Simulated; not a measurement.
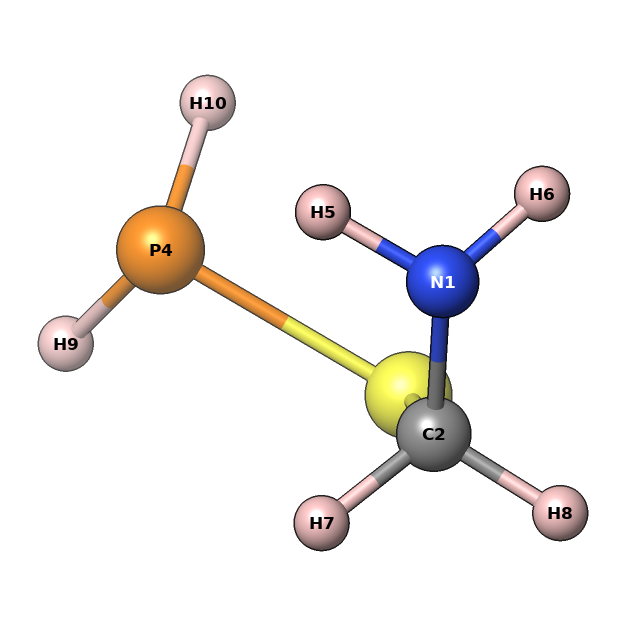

S3 lies behind C2. The molecule seen nearly along the C2–S3 bond, C2 in front. Atoms fade into the background with distance from the viewer. The computed structure is the end point of a PBE-D4/def2-SVP optimisation. No frequency run is at hand to confirm it as a minimum.

**What is the torsion angle N1–C2–S3–P4? The sign is positive where the front bond must turn clockwise to cover the back bond.**

−59°, synclinal (gauche).

Time and hardware: the calculation behind this (10 atoms in its input) took 28 s on 2 threads of Arm Neoverse V1. The host was shared, so the time is rough. The program was a development build.
